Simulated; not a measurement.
Geometry relaxation of C$_{4}$H$_{10}$S (charge +1) (part 1 of 2)

System: C$_{4}$H$_{10}$S, charge +1, multiplicity 2.
Method: HF/STO-3G, UHF.

The geometry was optimised with HF/STO-3G. Figures and captions count atoms from 1; the log counts them from 0 in places.

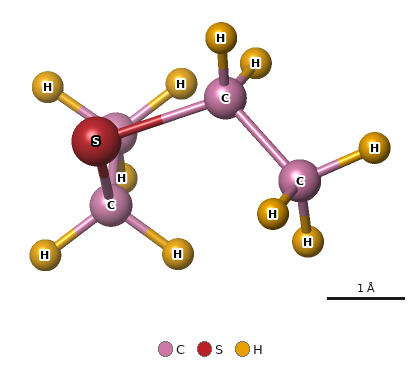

Fig. 1: The input geometry (ball-and-stick view, seen at a tilt). Bond lengths as drawn: C–C 1.54 Å, C–H 1.09 Å and C–S 1.81 Å.

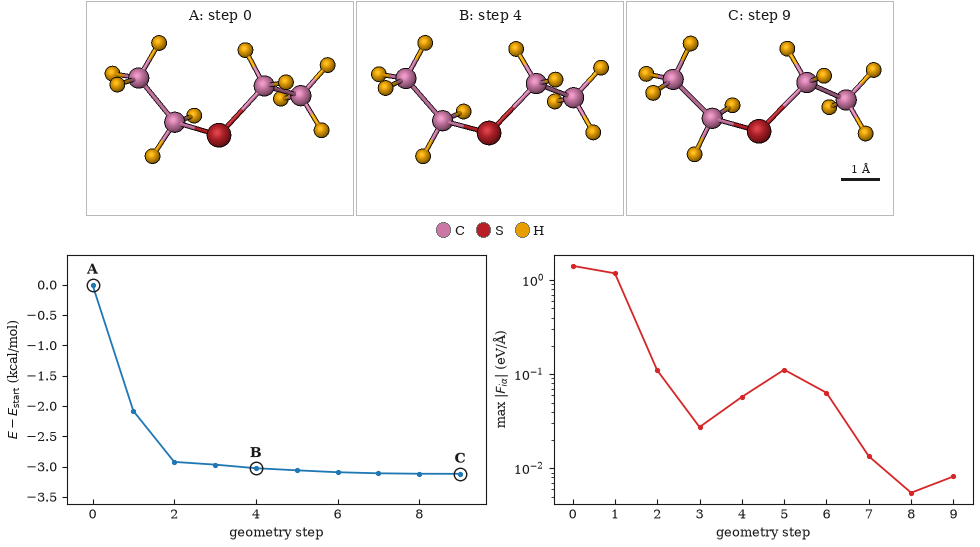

Fig. 2: Frames of the relaxation (ball-and-stick view, seen at a tilt) above the curves, on which the letters mark them (the first geometry is step 0 here and step 1 in the log).

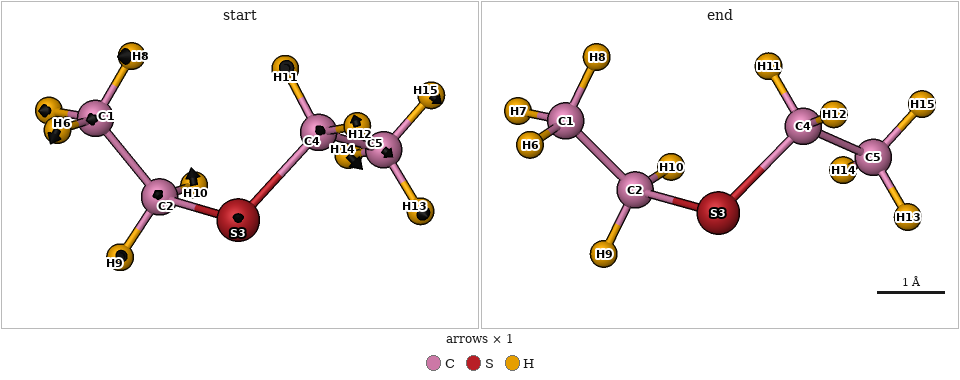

Fig. 3: Before (left) and after (right) the relaxation, at one scale (ball-and-stick view, seen at a tilt). The black arrows give the displacements, at true length. Over 9 geometry steps the energy falls by 3.12 kcal/mol. The largest force component goes from 1.4 to 0.0082 eV/Å. The largest moves after the best rigid fit, 0.32 Å, are those of H8 and H14. Largest moves by element: H 0.32 Å, C 0.19 Å, S 0.15 Å. Among the contacts that change: C2–S3 1.805 → 1.841 Å. Among the angles that change: C1–C2–S3 114.8° → 111.2°, S3–C2–H10 110.7° → 107.5°, H9–C2–H10 106.7° → 109.4°. (Atoms are counted from 1 in the order of the input.)

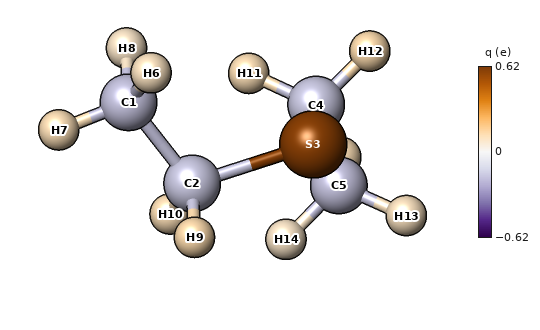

Fig. 4: Mulliken charges, as the colour of each atom (ball-and-stick view, seen at a tilt; atoms are numbered from 1 in the order of the input). By element: C −0.18 to −0.17, S +0.59 and H +0.09 to +0.13 e.

The input that produced these results follows, with the program's output.

## Input file
```yaml
crystal:
  periodic: [false, false, false]
  atoms:
    - {symbol: C, position_ang: [-2.194270, -0.069932, -0.149182]}
    - {symbol: C, position_ang: [-0.949168, -0.657646, -0.848465]}
    - {symbol: S, position_ang: [0.220298, -1.480319, 0.253659]}
    - {symbol: C, position_ang: [1.051082, -0.047193, 0.971341]}
    - {symbol: C, position_ang: [2.109014, 0.611737, 0.059597]}
    - {symbol: H, position_ang: [-2.737323, -0.844408, 0.384288]}
    - {symbol: H, position_ang: [-2.863112, 0.371243, -0.883219]}
    - {symbol: H, position_ang: [-1.920727, 0.703063, 0.562422]}
    - {symbol: H, position_ang: [-1.277129, -1.405993, -1.566794]}
    - {symbol: H, position_ang: [-0.454617, 0.126697, -1.417818]}
    - {symbol: H, position_ang: [0.326059, 0.703524, 1.279079]}
    - {symbol: H, position_ang: [1.543713, -0.395638, 1.876590]}
    - {symbol: H, position_ang: [2.875892, -0.104602, -0.219805]}
    - {symbol: H, position_ang: [1.661100, 1.000135, -0.849933]}
    - {symbol: H, position_ang: [2.587489, 1.438532, 0.577541]}
basis:
  gaussian: {orbitals: STO-3G}
total_charge: 1
magnetization: {spin_polarized: true, initial_magnetization: 1}
hamiltonian: {xc: hf}
relax: {}
```

Run as:
```bash
dft run in.yaml --threads 1 --pin off --max-ram 3480MiB --events-out events.jsonl --progress --plain --runs-dir runs
```

## What the program printed
```
The last accepted step is kept in runs//last_step.txt (removed where the run ends without a failure and the disk answers)
Functional definition: HF
  name "HF"
  exchange = exact_x
  correlation = 0
567 factors; integrals over basis functions are off by at most 1.6e-5 eV
mean field evaluation 1: about -14922.7845 eV, gradient 1.0e1 eV
mean field evaluation 2: about -14922.9877 eV, gradient 1.0e1 eV
mean field evaluation 4: about -14924.0566 eV, gradient 1.0e0 eV
mean field evaluation 8: about -14924.0773 eV, gradient 1.1e-2 eV
mean field -14924.07735049 eV, -548.4497267274 hartree, gradient 2.6e-5 eV, S^2 0.759393; 0 other end points of the search recorded, 0 dependent functions left out
the calculation of the forces begins
reference -14924.07735049 eV, -548.4497267274 hartree; 25, 24 occupied and 14, 15 virtual orbitals, 567 factors
relax step   1: F+E_penalty+E_count = -14924.07735049 eV  Δ(F+E_penalty+E_count) = +0.000e0 eV  max|allowed force component| = 1.420e0 eV/Å  Δτ_max = 0.0000 Å  (33 SCF iters, accepted)
these checks for a lower state are left out or cut short: starts, cluster_reference, orbital_swaps, neighbouring_geometries, increment
567 factors; integrals over basis functions are off by at most 1.6e-5 eV
mean field evaluation 16: about -14924.1676 eV, gradient 1.2e-4 eV
mean field -14924.16760931 eV, -548.4530436779 hartree, gradient 2.4e-5 eV, S^2 0.760248; 0 other end points of the search recorded, 0 dependent functions left out
the calculation of the forces begins
reference -14924.16760931 eV, -548.4530436779 hartree; 25, 24 occupied and 14, 15 virtual orbitals, 567 factors
relax step   2: F+E_penalty+E_count = -14924.16760931 eV  Δ(F+E_penalty+E_count) = -9.026e-2 eV  max|allowed force component| = 1.183e0 eV/Å  Δτ_max = 0.0993 Å  (35 SCF iters, accepted)
these checks for a lower state are left out or cut short: starts, cluster_reference, orbital_swaps, neighbouring_geometries, increment
567 factors; integrals over basis functions are off by at most 1.5e-5 eV
mean field -14924.20408801 eV, -548.4543842456 hartree, gradient 2.7e-5 eV, S^2 0.761087; 0 other end points of the search recorded, 0 dependent functions left out
the calculation of the forces begins
reference -14924.20408801 eV, -548.4543842456 hartree; 25, 24 occupied and 14, 15 virtual orbitals, 567 factors
relax step   3: F+E_penalty+E_count = -14924.20408801 eV  Δ(F+E_penalty+E_count) = -3.648e-2 eV  max|allowed force component| = 1.099e-1 eV/Å  Δτ_max = 0.0417 Å  (28 SCF iters, accepted)
these checks for a lower state are left out or cut short: starts, cluster_reference, orbital_swaps, neighbouring_geometries, increment
567 factors; integrals over basis functions are off by at most 1.5e-5 eV
mean field evaluation 32: about -14924.2060 eV, gradient 1.5e-5 eV
mean field -14924.20604033 eV, -548.4544559919 hartree, gradient 1.5e-5 eV, S^2 0.761197; 0 other end points of the search recorded, 0 dependent functions left out
the calculation of the forces begins
reference -14924.20604033 eV, -548.4544559919 hartree; 25, 24 occupied and 14, 15 virtual orbitals, 567 factors
relax step   4: F+E_penalty+E_count = -14924.20604033 eV  Δ(F+E_penalty+E_count) = -1.952e-3 eV  max|allowed force component| = 2.739e-2 eV/Å  Δτ_max = 0.0235 Å  (29 SCF iters, accepted)
these checks for a lower state are left out or cut short: starts, cluster_reference, orbital_swaps, neighbouring_geometries, increment
567 factors; integrals over basis functions are off by at most 2.2e-5 eV
mean field -14924.20860216 eV, -548.4545501374 hartree, gradient 1.8e-5 eV, S^2 0.761313; 0 other end points of the search recorded, 0 dependent functions left out
the calculation of the forces begins
reference -14924.20860216 eV, -548.4545501374 hartree; 25, 24 occupied and 14, 15 virtual orbitals, 567 factors
relax step   5: F+E_penalty+E_count = -14924.20860216 eV  Δ(F+E_penalty+E_count) = -2.562e-3 eV  max|allowed force component| = 5.731e-2 eV/Å  Δτ_max = 0.0645 Å  (27 SCF iters, accepted)
these checks for a lower state are left out or cut short: starts, cluster_reference, orbital_swaps, neighbouring_geometries, increment
567 factors; integrals over basis functions are off by at most 3.8e-5 eV
mean field -14924.21010929 eV, -548.4546055235 hartree, gradient 2.4e-5 eV, S^2 0.761357; 0 other end points of the search recorded, 0 dependent functions left out
the calculation of the forces begins
reference -14924.21010929 eV, -548.4546055235 hartree; 25, 24 occupied and 14, 15 virtual orbitals, 567 factors
relax step   6: F+E_penalty+E_count = -14924.21010929 eV  Δ(F+E_penalty+E_count) = -1.507e-3 eV  max|allowed force component| = 1.117e-1 eV/Å  Δτ_max = 0.1019 Å  (32 SCF iters, accepted)
these checks for a lower state are left out or cut short: starts, cluster_reference, orbital_swaps, neighbouring_geometries, increment
567 factors; integrals over basis functions are off by at most 3.9e-5 eV
mean field -14924.21148526 eV, -548.4546560895 hartree, gradient 2.2e-5 eV, S^2 0.761284; 0 other end points of the search recorded, 0 dependent functions left out
the calculation of the forces begins
reference -14924.21148526 eV, -548.4546560895 hartree; 25, 24 occupied and 14, 15 virtual orbitals, 567 factors
relax step   7: F+E_penalty+E_count = -14924.21148526 eV  Δ(F+E_penalty+E_count) = -1.376e-3 eV  max|allowed force component| = 6.343e-2 eV/Å  Δτ_max = 0.0085 Å  (29 SCF iters, accepted)
these checks for a lower state are left out or cut short: starts, cluster_reference, orbital_swaps, neighbouring_geometries, increment
568 factors; integrals over basis functions are off by at most 1.5e-5 eV
mean field -14924.21224710 eV, -548.4546840864 hartree, gradient 2.2e-5 eV, S^2 0.761223; 0 other end points of the search recorded, 0 dependent functions left out
the calculation of the forces begins
reference -14924.21224710 eV, -548.4546840864 hartree; 25, 24 occupied and 14, 15 virtual orbitals, 568 factors
relax step   8: F+E_penalty+E_count = -14924.21224710 eV  Δ(F+E_penalty+E_count) = -7.618e-4 eV  max|allowed force component| = 1.339e-2 eV/Å  Δτ_max = 0.0245 Å  (26 SCF iters, accepted)
these checks for a lower state are left out or cut short: starts, cluster_reference, orbital_swaps, neighbouring_geometries, increment
568 factors; integrals over basis functions are off by at most 1.5e-5 eV
mean field evaluation 64: about -14924.2124 eV, gradient 1.3e-1 eV
mean field -14924.21256936 eV, -548.4546959294 hartree, gradient 2.7e-5 eV, S^2 0.761221; 0 other end points of the search recorded, 0 dependent functions left out
the calculation of the forces begins
reference -14924.21256936 eV, -548.4546959294 hartree; 25, 24 occupied and 14, 15 virtual orbitals, 568 factors
relax step   9: F+E_penalty+E_count = -14924.21256936 eV  Δ(F+E_penalty+E_count) = -3.223e-4 eV  max|allowed force component| = 5.487e-3 eV/Å  Δτ_max = 0.0358 Å  (26 SCF iters, accepted)
these checks for a lower state are left out or cut short: starts, cluster_reference, orbital_swaps, neighbouring_geometries, increment
568 factors; integrals over basis functions are off by at most 1.5e-5 eV
mean field -14924.21262934 eV, -548.4546981336 hartree, gradient 2.2e-5 eV, S^2 0.761220; 0 other end points of the search recorded, 0 dependent functions left out
the calculation of the forces begins
reference -14924.21262934 eV, -548.4546981336 hartree; 25, 24 occupied and 14, 15 virtual orbitals, 568 factors
```

Run time: the run behind this (15 atoms in its input) needed 12 s (wall time) on one thread of Arm Neoverse V2. The host was shared with other jobs. The program was a development build.
